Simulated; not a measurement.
# C2H7BN2Si: molecular dynamics, part 2 of 2

Purpose: to follow the molecule's vibrations and see whether its bonds hold. The start is relaxed first. Runs: 40 steps of 4 fs at constant energy, with velocities drawn for 100 K; 40 steps of 2 fs at constant energy, with velocities drawn for 1000 K. SMILES of the start: CB(N)[SiH2]C#N.

RKS BLYP-D4/def2-SVP. The steps go on from the part before.

## (7) The trajectory

The trajectory, every 2 steps (energies from step 0):

| time (fs) | T (K) | potential energy change (meV/atom) | total energy change (meV/atom) |
| --- | --- | --- | --- |
| 0.0 | 1000 | 0.0 | 0.00 |
| 4.0 | 764 | 30.3 | 4.39 |
| 8.0 | 320 | 86.7 | 12.29 |
| 12.0 | 345 | 78.6 | 6.89 |
| 16.0 | 446 | 67.7 | 7.10 |
| 20.0 | 468 | 67.4 | 9.20 |
| 24.0 | 552 | 67.9 | 18.86 |
| 28.0 | 552 | 57.6 | 8.57 |
| 32.0 | 574 | 52.3 | 5.72 |
| 36.0 | 466 | 66.2 | 7.82 |
| 40.0 | 353 | 82.4 | 11.56 |
| 44.0 | 520 | 59.8 | 7.24 |
| 48.0 | 466 | 59.0 | 0.62 |
| 52.0 | 447 | 67.0 | 6.53 |
| 56.0 | 571 | 47.2 | 0.27 |
| 60.0 | 625 | 46.4 | 5.42 |
| 64.0 | 463 | 70.1 | 11.43 |
| 68.0 | 489 | 62.7 | 6.81 |
| 72.0 | 521 | 58.5 | 6.04 |
| 76.0 | 415 | 73.2 | 9.27 |
| 80.0 | 348 | 88.3 | 16.92 |

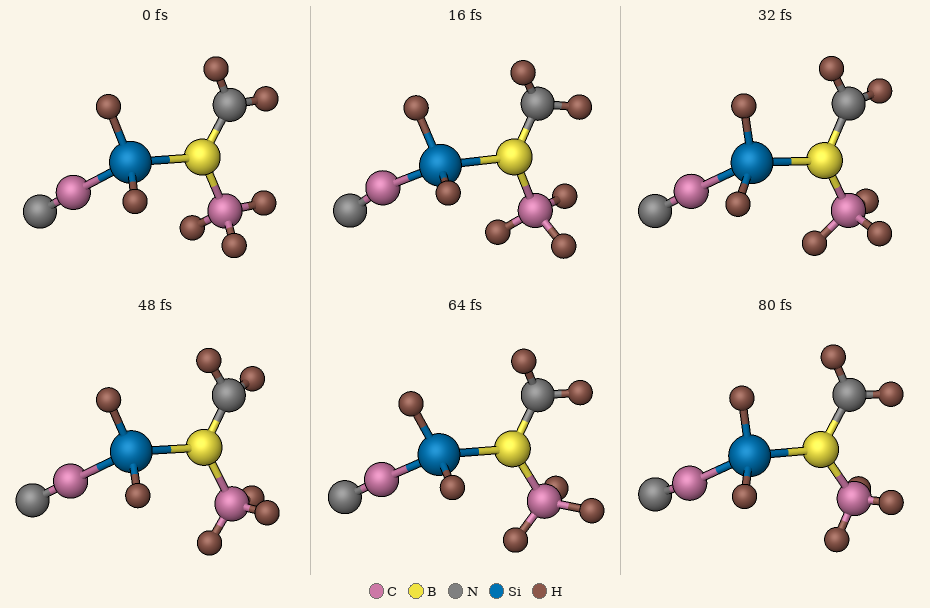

The system at six times, viewed from a chosen angle. Sticks join atoms within a bonding distance in each frame.

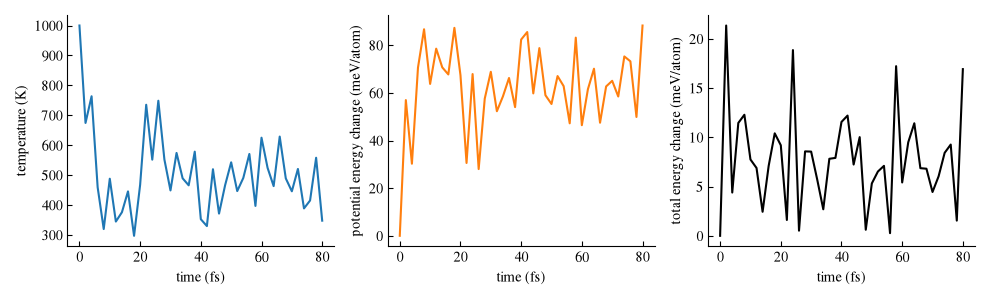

Time series of the run, each on its own scale.

## (8) Positions and forces

Positions (Å) and forces (eV/Å):

```xyz
13
time_fs=10.0 T=488 dE=0.8288
C    -0.242   -0.684   -1.522   -1.072   -1.113   -0.125
B     0.424   -0.452   -0.110    2.106    0.236   -0.501
N     1.879   -0.570    0.024   -1.282   -0.541    1.105
Si   -0.635    0.365    1.347    1.635   -1.266    2.278
C    -1.392    1.904    0.893   -2.349    1.666   -1.432
N    -2.011    2.812    0.458    0.573   -0.306    0.374
H     0.565   -0.728   -2.281   -0.172   -0.500   -0.287
H    -0.829    0.223   -1.785   -0.146   -0.038    0.050
H    -1.017   -1.591   -1.593    1.519    1.478    0.053
H     2.384   -1.218   -0.585    0.078    0.135   -0.455
H     2.395   -0.527    0.937   -0.706    0.247   -0.732
H     0.247    1.075    2.420   -0.176   -0.920   -0.147
H    -1.482   -0.777    1.976   -0.008    0.921   -0.180
13
time_fs=20.0 T=468 dE=0.8766
C    -0.224   -0.688   -1.511   -0.914   -3.242   -0.918
B     0.495   -0.490   -0.106   -3.019    0.695   -1.107
N     1.834   -0.564    0.031    1.981   -0.478    1.789
Si   -0.628    0.359    1.331    1.248   -0.586    0.889
C    -1.401    1.935    0.881   -0.210   -0.622   -0.168
N    -2.022    2.833    0.487   -0.694    1.405   -0.473
H     0.500   -0.688   -2.357   -0.073    0.382   -0.028
H    -1.000    0.083   -1.634   -0.112    0.123   -0.345
H    -0.816   -1.796   -1.763    1.269    2.614    1.087
H     2.312   -1.163   -0.642    0.765    0.184    0.052
H     2.264   -0.407    0.983   -0.029   -0.338   -1.350
H     0.316    0.811    2.378    0.355    0.072    0.531
H    -1.573   -0.517    2.046   -0.567   -0.208    0.041
13
time_fs=30.0 T=449 dE=0.8949
C    -0.199   -0.722   -1.543   -2.044   -2.773   -0.716
B     0.425   -0.473   -0.181    2.295    0.228    1.068
N     1.845   -0.606    0.064    0.318    0.342    0.478
Si   -0.584    0.331    1.363   -0.742    0.419    0.633
C    -1.455    1.965    0.837    1.166   -0.953    0.399
N    -2.054    2.909    0.501   -0.397    0.620   -0.262
H     0.399   -0.461   -2.431    0.391   -0.686   -0.225
H    -1.106   -0.118   -1.671   -0.512    0.103    0.056
H    -0.672   -1.945   -1.507    1.396    3.015   -0.462
H     2.590   -0.833   -0.623   -0.801   -0.077   -0.179
H     2.381   -0.358    0.935   -1.111   -0.182   -0.531
H     0.411    0.469    2.505   -0.269    0.404   -0.110
H    -1.849   -0.225    1.981    0.311   -0.462   -0.149
13
time_fs=40.0 T=353 dE=1.0708
C    -0.241   -0.749   -1.621    1.296   -3.670    1.571
B     0.476   -0.430   -0.205   -0.616   -0.258   -0.155
N     1.846   -0.644    0.088   -0.474    0.717   -1.222
Si   -0.560    0.312    1.412   -1.625    0.586   -0.352
C    -1.466    1.986    0.800   -0.229    1.279    0.156
N    -2.080    2.977    0.515    1.339   -2.190    0.486
H     0.424   -0.644   -2.490   -0.094    0.418   -0.394
H    -1.248   -0.361   -1.715   -0.553    0.250   -0.395
H    -0.322   -2.064   -1.577   -0.095    3.199    0.000
H     2.489   -0.548   -0.729    0.045   -0.416    0.921
H     2.162   -0.291    0.992    0.638   -0.074   -0.134
H     0.347    0.464    2.660   -0.523    0.250   -0.515
H    -1.929   -0.320    1.790    0.891   -0.092    0.034
13
time_fs=50.0 T=543 dE=0.7192
C    -0.227   -0.813   -1.643    1.290   -2.395    0.904
B     0.482   -0.389   -0.229   -0.985   -0.108   -0.047
N     1.823   -0.635    0.078    1.370    0.327   -1.797
Si   -0.583    0.319    1.434   -0.613    1.097   -2.262
C    -1.442    2.012    0.800    0.212   -1.317    0.799
N    -2.063    2.976    0.539    0.214   -0.062   -0.133
H     0.301   -0.559   -2.572    0.715    0.086   -0.144
H    -1.233   -0.539   -1.888   -1.311    0.516    0.401
H    -0.245   -2.025   -1.629    0.075    2.141    0.004
H     2.612   -0.645   -0.619   -0.977   -0.549    0.203
H     2.250   -0.349    0.934    0.132    0.307    1.178
H     0.080    0.722    2.666    0.539    0.135    0.601
H    -1.634   -0.659    1.736   -0.661   -0.177    0.293
13
time_fs=60.0 T=625 dE=0.6035
C    -0.183   -0.867   -1.636    0.832   -0.957    1.956
B     0.425   -0.361   -0.247    2.478   -0.698    1.010
N     1.853   -0.586    0.040   -2.125   -0.445   -1.872
Si   -0.630    0.355    1.407    0.409    0.247   -0.346
C    -1.425    1.977    0.850   -0.314   -1.375    0.404
N    -2.014    2.942    0.563   -0.301    0.918   -0.356
H     0.395   -0.439   -2.433    0.493    0.289   -1.089
H    -1.197   -0.569   -1.680   -1.731    0.454   -0.546
H    -0.153   -1.999   -1.663    0.096    0.665   -0.117
H     2.462   -1.159   -0.593   -0.438    0.620    0.557
H     2.225   -0.440    0.954    0.625    0.198    0.873
H    -0.003    0.925    2.681    0.235   -0.536   -0.393
H    -1.513   -0.817    1.832   -0.260    0.620   -0.083
13
time_fs=70.0 T=446 dE=0.8457
C    -0.149   -0.882   -1.570    0.826    2.762    1.363
B     0.496   -0.376   -0.195   -3.586    0.440   -0.514
N     1.814   -0.550   -0.021    2.712   -1.224    1.072
Si   -0.662    0.394    1.358    1.491   -2.027    1.043
C    -1.466    1.903    0.914   -1.461    2.508   -0.792
N    -1.956    2.922    0.576    0.247   -0.528    0.153
H     0.403   -0.462   -2.398    0.571    0.841   -0.763
H    -1.162   -0.629   -1.722   -1.862    0.418   -0.181
H    -0.028   -1.876   -1.758    0.272   -3.860   -0.226
H     2.174   -1.396   -0.467    0.630    0.205   -0.587
H     2.280   -0.436    0.878    0.089    0.287    0.198
H     0.229    0.775    2.564   -0.310   -0.188   -0.413
H    -1.717   -0.587    1.914    0.381    0.366   -0.354
13
time_fs=80.0 T=348 dE=1.1474
C    -0.132   -0.886   -1.531   -0.620    5.733    0.745
B     0.409   -0.377   -0.158    2.410   -0.648   -0.702
N     1.864   -0.580   -0.028   -2.206    1.057    1.682
Si   -0.651    0.385    1.327    0.224   -0.522    0.023
C    -1.561    1.903    0.955    0.476    1.239   -0.486
N    -1.919    2.949    0.573   -0.509    0.439   -0.078
H     0.383   -0.333   -2.320    0.456    0.157   -0.495
H    -1.161   -0.760   -1.749   -1.812    0.416   -0.045
H     0.032   -1.835   -1.635    1.457   -6.614   -0.867
H     2.323   -1.245   -0.630    0.539   -0.182   -0.482
H     2.406   -0.295    0.819   -0.383   -0.401   -0.732
H     0.361    0.553    2.356    0.334    0.447    1.058
H    -1.827   -0.312    1.823   -0.366   -1.119    0.379
```

Reading of run 2. The temperature starts at 1000 K and averages 471 K in the second half, where it ranges from 330 to 629 K. About half is expected from a start at a minimum: kinetic energy passes into potential energy until both shares match. The total energy strays from its start by at most 21.35 meV/atom, 39 % of the mean kinetic energy, which is poor: the step of 2 fs is too long for the fastest motion. The bonds all hold.

## (9) Results

This closing draws on all 2 parts.

| quantity | value |
| --- | --- |
| relaxation of the start | 19 moves, 1.853 eV lower |
| run 1: length | 40 steps of 4 fs |
| run 1: temperature, first and last step | 100 and 1420882 K |
| run 1: temperature, second half | mean 1420849 K, from 1420607 to 1421616 K |
| run 1: potential energy, second half | +4683 meV/atom from this run's first step |
| run 1: largest change of the total energy | 160116.94 meV/atom |
| run 1: bonds formed or broken | 10 |
| run 2: length | 40 steps of 2 fs |
| run 2: temperature, first and last step | 1000 and 348 K |
| run 2: temperature, second half | mean 471 K, from 330 to 629 K |
| run 2: potential energy, second half | +66 meV/atom from this run's first step |
| run 2: largest change of the total energy | 21.35 meV/atom |
| run 2: bonds formed or broken | 0 |

**Reading.** Mean temperatures of the second halves: none that means anything (unstable run), 471 K. Bonds changed in run 1 (an artefact of the unstable or too long step). Averages from a run of 80 fs with 13 atoms are rough. The nuclei move classically, without zero-point motion, which matters most for hydrogen.

Wall times with 13 atoms in the input: BLYP-D4/def2-SVP relaxation, 65 s; BLYP-D4/def2-SVP dynamics (2 runs), 1.8 to 16 min each. They ran on 2 threads of Arm Neoverse N1. Launch command: `dft run input.yaml --threads 2 --pin off --max-ram 3072MiB --backend cpu --events-out ev --progress --plain --runs-dir out`. The times give a sense of scale, and aren't a controlled comparison. The hosts were shared, so the times are rough. The program was a development build.
